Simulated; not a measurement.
# CH7B2BrSi: single point in a Gaussian basis, by script

Wanted for CH7B2BrSi: a single point in a Gaussian basis. SMILES: CBB[SiH2]Br.

Computed with an electronic-structure code through its Python package. Level of theory: LC-ωPBE/cc-pVDZ.

## Step 1: The structure

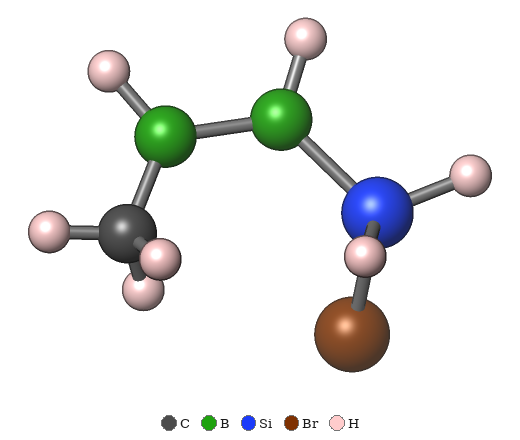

The starting structure, viewed from a chosen angle; carbon dark grey, boron green, silicon blue, bromine brown, hydrogen pink.

The script holds or builds the structure itself.

## Step 2: The script

ch7b2brsi.py

```python
"""Single point of CH7B2BrSi."""

from pathlib import Path
import argparse
import logging
import sys

import dft as az
import numpy as np

logging.basicConfig(stream=sys.stdout, format="%(levelname)s %(message)s")
log = logging.getLogger("dft_job")
log.setLevel(logging.INFO)

parser = argparse.ArgumentParser(description="Single point of CH7B2BrSi.")
parser.add_argument("--basis-set", default="cc-pVDZ", help="basis")
parser.add_argument("--functional", required=True, help="exchange-correlation functional")
args = parser.parse_args()

geometry_ang = [
    ("C", (-1.1748, -0.1443, 1.2791)),
    ("B", (0.3597, -0.0384, 1.3244)),
    ("B", (1.2543, -0.0027, -0.071)),
    ("Si", (0.5551, -0.0339, -1.8289)),
    ("Br", (-0.7373, 1.817, -2.1679)),
    ("H", (-1.5416, -0.9882, 0.7075)),
    ("H", (-1.5895, 0.8083, 0.7651)),
    ("H", (-1.5919, -0.1281, 2.2916)),
    ("H", (0.9102, -0.0174, 2.4167)),
    ("H", (2.4663, 0.0034, 0.0603)),
    ("H", (-0.3952, -1.2269, -1.9191)),
    ("H", (1.5616, -0.1041, -2.8237)),
]
ch7b2brsi = az.Crystal.molecule()
for symbol, xyz in geometry_ang:
    ch7b2brsi = ch7b2brsi.atom(symbol, xyz)

model = (
    ch7b2brsi.calculation()
    .basis(gaussian=args.basis_set)
    .functional(args.functional)
    .forces()
    .orbitals()
)
print(model.to_yaml())
result = model.run(threads=1, runs_dir="runs")
r = result.report

for key in ("converged", "free_energy_ev", "reference_energy_ev", "n_frozen", "n_occupied", "n_virtual"):
    log.info(f"{key:22s} {r[key]}")

symbols = [site.symbol for site in ch7b2brsi.cartesian_sites]
forces = np.array(r["forces_ev_ang"])
print("largest force", round(float(np.linalg.norm(forces, axis=1).max()), 4), "eV/A, rms", round(float(np.sqrt((forces ** 2).mean())), 4))

charges = r["charge_distribution"]
print("dipole moment", round(4.803205 * float(np.linalg.norm(charges["dipole_moment_e_ang"])), 3), "D")
print("Mulliken:", [(s, round(q, 3)) for s, q in zip(symbols, charges["mulliken_charges_e"])])

lines = Path(r["orbitals_path"]).read_text().splitlines()
field_of = lambda key: [line.split("=")[1].strip() for line in lines if line.startswith(key)]
orbitals = [(27.211386 * float(e), s, float(n)) for e, s, n in zip(field_of("Ene="), field_of("Spin="), field_of("Occup="))]
homo = max(e for e, _, n in orbitals if n > 0.5)
lumo = min(e for e, _, n in orbitals if n < 0.5)
log.info(f"HOMO {homo:.3f} eV, LUMO {lumo:.3f} eV, gap {lumo - homo:.3f} eV")
```

## Step 3: Running it

Run with:

```sh
python ch7b2brsi.py --functional LC-wPBE
```

What it wrote:

```text
crystal:
  periodic: [false, false, false]
  atoms:
    - { symbol: C, position_ang: [-1.1748, -0.1443, 1.2791] }
    - { symbol: B, position_ang: [0.3597, -0.0384, 1.3244] }
    - { symbol: B, position_ang: [1.2543, -0.0027, -0.071] }
    - { symbol: Si, position_ang: [0.5551, -0.0339, -1.8289] }
    - { symbol: Br, position_ang: [-0.7373, 1.817, -2.1679] }
    - { symbol: H, position_ang: [-1.5416, -0.9882, 0.7075] }
    - { symbol: H, position_ang: [-1.5895, 0.8083, 0.7651] }
    - { symbol: H, position_ang: [-1.5919, -0.1281, 2.2916] }
    - { symbol: H, position_ang: [0.9102, -0.0174, 2.4167] }
    - { symbol: H, position_ang: [2.4663, 0.0034, 0.0603] }
    - { symbol: H, position_ang: [-0.3952, -1.2269, -1.9191] }
    - { symbol: H, position_ang: [1.5616, -0.1041, -2.8237] }
basis:
  gaussian:
    orbitals: cc-pVDZ
hamiltonian:
  xc: lc_wpbe
output:
  orbitals: {}
  forces: true

INFO converged              True
INFO free_energy_ev         -80411.7324318161
INFO reference_energy_ev    -80411.7324318161
INFO n_frozen               0
INFO n_occupied             [36, 36]
INFO n_virtual              [86, 86]
largest force 2.4364 eV/A, rms 0.8227
dipole moment 1.53 D
Mulliken: [('C', -0.143), ('B', -0.009), ('B', -0.071), ('Si', 0.322), ('Br', -0.237), ('H', 0.065), ('H', 0.083), ('H', 0.048), ('H', 0.002), ('H', 0.001), ('H', -0.034), ('H', -0.028)]
INFO HOMO -10.336 eV, LUMO -1.391 eV, gap 8.945 eV
```

Run time: 6.9 s. Hardware: 1 thread of Arm Neoverse V2, shared host; peak memory 0.33 GiB.

## Step 4: Size and end state of the run

From the engine's report, whether the script printed it or not:

| item | value |
| --- | --- |
| SCF cycles in all | 19 |
| orbitals | 122 |
| total energy (eV) | -80411.73243 |

## Step 5: The molecule's orbitals and density

Orbitals, density, ELF and potential are computed afterwards from the orbital file.

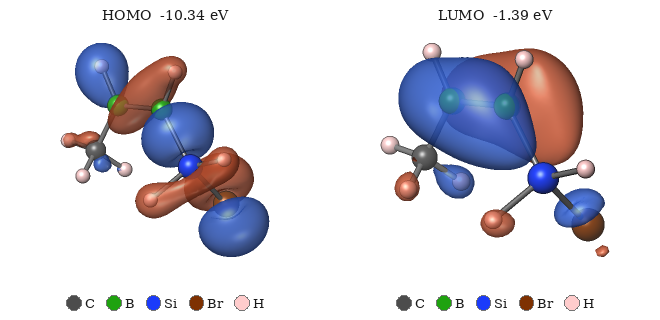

LC-ωPBE/cc-pVDZ orbitals near the gap, drawn at the value that encloses 70 % of each; the two colours are the two signs.

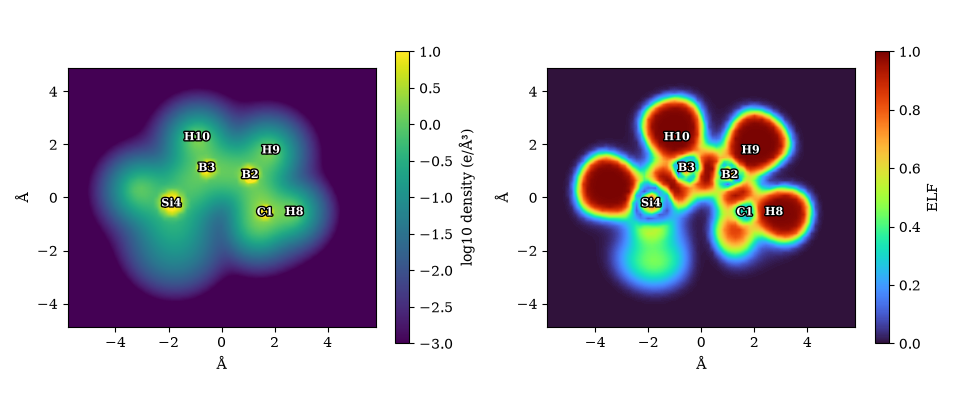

Density (left) and ELF (right) in a plane through or near 7 of the atoms.

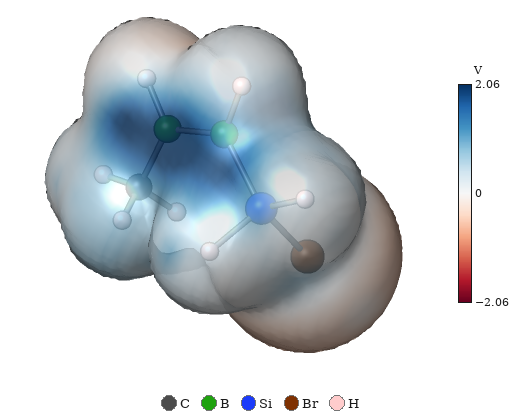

The potential that a unit positive charge feels on the 0.002 e/bohr³ surface, from -0.56 V near Br5 to 2.06 V near B3.

## Step 6: Summary of results

| quantity | value |
| --- | --- |
| total energy | -80411.7324 eV |
| largest force | 2.436 eV/Å |
| dipole moment | 1.53 D |
| HOMO-LUMO gap of the mean field | 8.95 eV |

**Reading.** Forces reach 2.44 eV/Å, so the atoms aren't at rest. Notes:
- Total energies depend on the basis set; only differences at equal settings carry meaning.
- The geometry is a force-field or estimated start, not a minimum of this method, and the basis set is short of its limit.
- Levels such as HOMO and LUMO are orbital energies: with a density functional they aren't the ionisation energy and electron affinity, and their gap isn't the fundamental gap.
